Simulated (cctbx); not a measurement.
# Structure factors of ZnCu: free atoms against the crystal

ZnCu (space group Pm3̄m, No. 221), with a = 2.971 Å. Static structure factors of the conventional cell, from a density by PBE in GPAW (a 450 eV cutoff and 8 × 8 × 8 k-points), are set against those of free spherical atoms at the same places. The cell and the atoms were relaxed with PBE first.

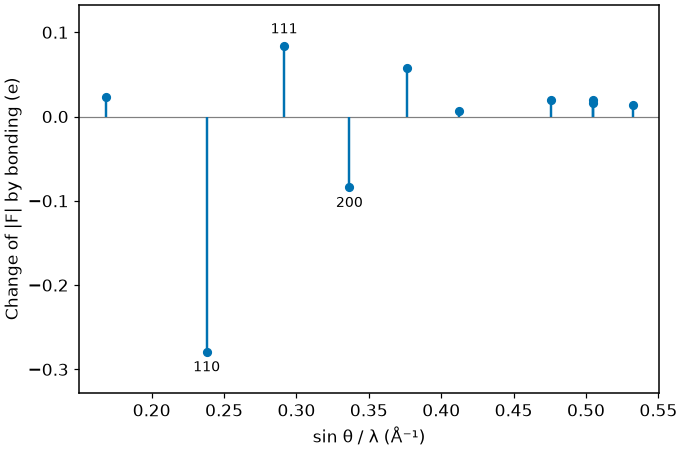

Among the reflections shown the largest change is on 110: |F| goes from 44.77 to 44.49 e, a change of −0.6 %. Past 0.34 Å⁻¹ no reflection shown changes by more than 0.09 e. The outer electrons, which bonding moves, are spread out in space, so they scatter to low angles; the compact cores rule the rest.

| reflection | d (Å) | free atoms (e) | crystal (e) | change (e) |
| --- | --- | --- | --- | --- |
| 100 | 2.971 | 0.82 | 0.85 | 0.023 |
| 110 | 2.101 | 44.77 | 44.49 | −0.279 |
| 111 | 1.715 | 0.85 | 0.93 | 0.084 |
| 200 | 1.486 | 37.84 | 37.76 | −0.084 |
| 210 | 1.329 | 0.88 | 0.94 | 0.057 |
| 211 | 1.213 | 33.07 | 33.07 | 0.006 |
| 220 | 1.050 | 29.49 | 29.51 | 0.020 |
| 221 | 0.990 | 0.82 | 0.84 | 0.020 |

The run says nothing on whether this crystal structure is the stable one.

Unless a measurement is named, the values are calculated.

Measured cost of this study's runs, whether or not they are used above (ZnCu), on shared hosts:

| program | run | level | atoms | k-mesh | cutoff | hardware | wall time |
| --- | --- | --- | --- | --- | --- | --- | --- |
| GPAW | SCF and density | PBE | 2 | 8×8×8 | 450 eV | 4 MPI ranks of Arm Neoverse V2 | 4.6 s |
| cctbx | structure factors | – | – | – | – | 1 thread of Arm Neoverse V2 | 0.23 s |

Each time is that of one step. Some steps read the files of earlier runs, which need not all be listed here.
